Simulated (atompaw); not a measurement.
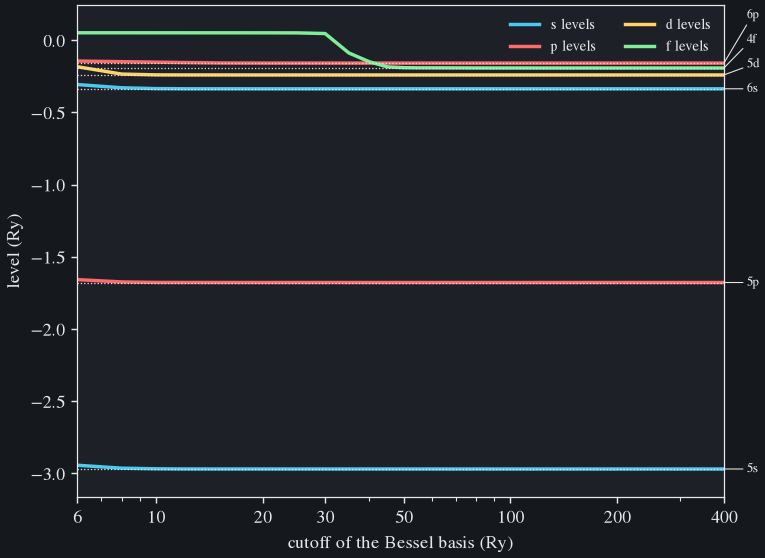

The pseudo-atom Hamiltonian at the reference potential is diagonalised in spherical Bessel functions (20 bohr box) up to the cutoff. Curves: the lowest levels of each channel that holds a bound state. Dotted lines: the all-electron valence levels.

- Ghost states: no ghost state below the valence levels in the s, p, d, f channels. The curves of the valence states settle on the dotted lines.
- All-electron valence levels: 5s: -2.97 Ry; 6s: -0.34 Ry; 5p: -1.68 Ry; 6p: -0.16 Ry; 5d: -0.24 Ry; 4f: -0.19 Ry.

# Pr: pseudopotential generation

Praseodymium (Pr, Z = 59), core [Kr] 4d10, reference valence 4f3 5s2 5p6 5d0 6s1.75 6p0 (an ion of charge +0.25), valence charge 13. Computed at this level: PAW (atompaw) potential, PBEsol, scalar-relativistic, made with atompaw 4.2.0.5.

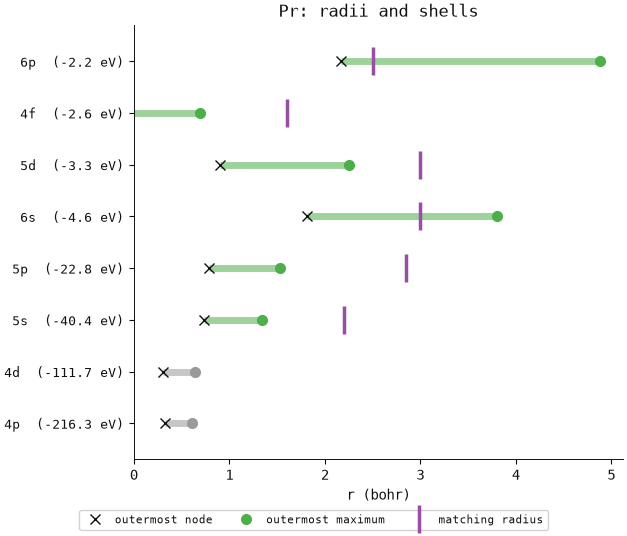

Outer shells of the all-electron reference atom: each bar runs from the outermost node (or the nucleus) to the outermost maximum of u(r); the tick is the radius chosen for the pseudo-wave. Shells without a tick have no pseudo-wave of their own. Levels, nodes and maxima are from ld1.x, scalar-relativistic.

- Radii against the shells: 5s: 2.20 bohr, outside the maximum; 5p: 2.85 bohr, outside the maximum; 6s: 3.00 bohr, between node and maximum; 5d: 3.00 bohr, outside the maximum; 4f: 1.60 bohr, outside the maximum; 6p: 2.50 bohr, between node and maximum.

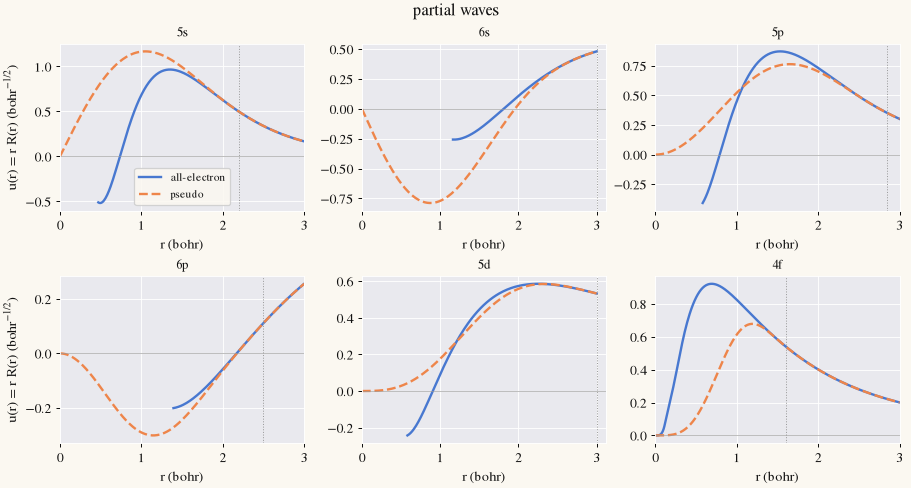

Partial waves u(r) = r R(r), all-electron (solid) and pseudo (dashed). Dotted lines mark the matching radii. The innermost oscillations of some all-electron curves aren't drawn. Pseudo-waves: 5s has no node; 6s has a node at about 2.0 bohr; 5p has no node; 6p has a node at about 2.2 bohr; 5d has no node; 4f has no node. A node in 6s and 6p is allowed, since a lower shell of the same l is also in the valence.

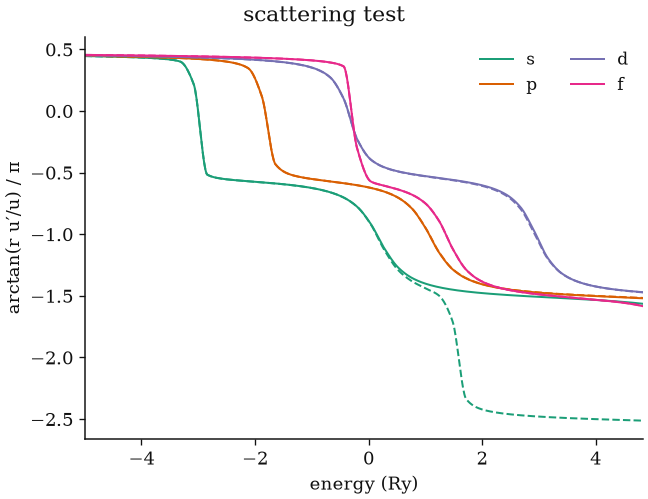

Unwrapped phase arctan(r u′/u) in units of π against energy, all-electron (solid) and pseudo (dashed); the pseudo phase is matched to the all-electron one at the reference energy. Here u = r R(r). A near-vertical step is a level narrower than the spacing of the points behind the curves.

- First channel to depart above its reference energy: the s channel: its phase error passes 0.05 rad 0.7 Ry above its reference energy, against 3.0 Ry for d.
- Ghost states: Going away from the reference energies, the phases part by more than π/2 in: s at about 1.6 Ry (above its reference energy, pseudo phase lower). Such a step is either a state that only one of the two atoms has or an ordinary level shifted in energy. The separate test gives: no ghost state below the valence levels in the s, p, d, f channels.

Input and output of the run follow.

**Input file**
```
Pr 59
GGA-PBESOL scalarrelativistic loggrid 2001 logderivrange -5 5 251
6 6 5 4 0 0
6 0 1.75
6 1 0
5 2 0
4 3 3
0 0 0
c
c
c
c
v
v
c
c
c
v
v
c
c
v
v
3
3.00 2.95 2.10 2.04
n
n
y
3.8
n
y
0.4
n
custom rrkj gramschmidtortho besselshape
4 -0.5 troulliermartins
2.20
3.00
2.85
2.50
3.00
3.00
1.60
1.60
```

The lines that ask for output files, and the closing END, are left off the end of the input.

Launched with:
```bash
atompaw < Pr.input > Pr.log
```

**The program's output**
```
 Completed calculations for Pr (AE)

 Exchange-correlation type: GGA, Perdew-Burke-Ernzerhof modified (PBEsol)

 Radial integration grid is logarithmic
 r0 =   1.1407368E-04 h =   6.7303470E-03   n =      2001 rmax =   8.0000000E+01

 Scalar relativistic calculation

 AEatom converged in  77 iterations
   nz     =  59.00
   delta  =       1.223052657924E-14

 All Electron Orbital energies:
  n  l      occupancy      energy
  1  0      2.0000000E+00 -3.0722530E+03
  2  0      2.0000000E+00 -4.9435346E+02
  3  0      2.0000000E+00 -1.0671248E+02
  4  0      2.0000000E+00 -2.1273949E+01
  5  0      2.0000000E+00 -2.9701295E+00
  6  0      1.7500000E+00 -3.3687977E-01
  2  1      6.0000000E+00 -4.4239489E+02
  3  1      6.0000000E+00 -9.0258523E+01
  4  1      6.0000000E+00 -1.5898056E+01
  5  1      6.0000000E+00 -1.6785675E+00
  6  1      0.0000000E+00 -1.5894013E-01
  3  2      1.0000000E+01 -6.7149277E+01
  4  2      1.0000000E+01 -8.2127733E+00
  5  2      0.0000000E+00 -2.4102618E-01
  4  3      3.0000000E+00 -1.9287233E-01

 Total energy
   Total                    :   -18467.71455112705371

 ---
 Completed calculations for Pr (SC)

 Exchange-correlation type: GGA, Perdew-Burke-Ernzerhof modified (PBEsol)

 Radial integration grid is logarithmic
 r0 =   1.1407368E-04 h =   6.7303470E-03   n =      2001 rmax =   8.0000000E+01

 Scalar relativistic calculation

 SCatom converged in   4 iterations
   nz     =  59.00
   delta  =       1.635603366317E-15

 Valence Electron Orbital energies:
  n  l      occupancy      energy
   5  0      2.0000000E+00 -2.9701295E+00
   6  0      1.7500000E+00 -3.3687977E-01
   5  1      6.0000000E+00 -1.6785675E+00
   6  1      0.0000000E+00 -1.5894013E-01
   5  2      0.0000000E+00 -2.4102619E-01
   4  3      3.0000000E+00 -1.9287234E-01

 Total energy
   Total                    :   -18467.71455111754403
   Valence                  :     -500.91290762518338

 PAW parameters:
       lmax =            3
         rc =    3.0171456802732606
        irc =         1514
   rc_shape =    2.9568349813652390
    rc_vloc =    2.1118971081201114
    rc_core =    2.0420068271461349
   Vloc: Norm-conserving Troullier-Martins with l= 4;e=  -5.0000E-01
   Projector type: RRKJ pseudization + Gram-Schmidt ortho.
   Bessel compensation charge shape zeroed at   2.9568E+00

 Number of basis functions     8
 No.   n  nodes  l      Energy         Cp coeff         Occ
  1    5    4    0   -0.2970129E+01  0.1000000E+01  0.2000000E+01
  2    6    5    0   -0.3368798E+00 -0.4765160E-01  0.1750000E+01
  3    5    3    1   -0.1678567E+01  0.1000000E+01  0.6000000E+01
  4    6    4    1   -0.1589401E+00 -0.2373448E+00  0.0000000E+00
  5    5    2    2   -0.2410262E+00  0.1000000E+01  0.0000000E+00
  6  999    3    2    0.3800000E+01  0.2599641E+01  0.0000000E+00
  7    4    0    3   -0.1928723E+00  0.1000000E+01  0.3000000E+01
  8  999    1    3    0.4000000E+00  0.3466145E-02  0.0000000E+00

 Eigenvalues of overlap operator (in the basis of projectors):
    1        1.26717411E-02
    2        4.30075327E-01
    3        6.00656022E-01
    4        7.16410184E-01
    5        4.59962060E+00
    6        7.06386847E+00
    7        1.97372854E+02
    8        2.60975498E+02

 Orbital leakage outside PAW augmentation regions
   orb  is_core?  %out_of_sphere
   1 0    T           0.00
   2 0    T          -0.00
   3 0    T          -0.00
   4 0    T           0.00
   5 0    F           0.89
   6 0    F          83.44
   2 1    T           0.00
   3 1    T          -0.00
   4 1    T           0.00
   5 1    F           4.06
   6 1    F          94.70
   3 2    T           0.00
   4 2    T           0.00
   5 2    F          46.29
   4 3    F           3.57

 Summary of PAW energies
   Total valence energy     :   -500.91387668258045
   Smooth energy            :    -14.66359528894727
   One center               :   -486.25028139363320
   Smooth kinetic           :     30.37164811613664
   Vloc energy              :    -35.77702753871777
   Smooth exch-corr         :    -12.55170691482778
   One-center xc            :   -411.97763588274483
```

**Key numbers**

- outcome: generated, with a spurious state above the valence levels
- cutoffs needed: 50 Ry and 80 Ry (the cutoffs, on a coarse ladder, from which the occupation-weighted sum of valence levels, in a spherical-Bessel basis at the reference potential, stays within 10 and 1 mRy of its value at 400 Ry); ghost states and empty shells don't enter this sum
- ghost test: no ghost state below the valence levels in the s, p, d, f channels (spherical-Bessel basis up to 400 Ry, 20 bohr box)
- lowest eigenvalue of the overlap operator S in a Bessel basis (separate test): 0.014 (s channel)
- overlap eigenvalues printed by atompaw (projector basis): 0.0127, 0.43, 0.601, 0.716, 4.6, 7.06, 197, 261
- share of each valence orbital outside the PAW sphere: 5s 1 %, 6s 83 %, 5p 4 %, 6p 95 %, 5d 46 %, 4f 4 %
- clearest signs, in the scattering phases, of states that the all-electron atom lacks: s near 1.2 Ry
- range over which the phases arctan(r u′/u) at the test radius agree within 0.05 rad (a looser test near the poles than one of phase shifts): s: up to about 0.3 Ry; p: over the whole range computed; d: up to about 2.8 Ry; f: over the whole range computed
- valence energy, all-electron and PAW: −500.9129 and −500.9139 Ry
- hardware: 1 CPU thread, shared host
- wall time: 62 s

**Remarks**

The Bessel test looks below the valence levels only. The scattering phases show an s state near 1.2 Ry, 1.6 Ry above the channel's reference energy, that the all-electron atom lacks, which is too close to the valence region for the potential to be used. The overlap operator is close to singular, which makes the set fragile in plane-wave runs.
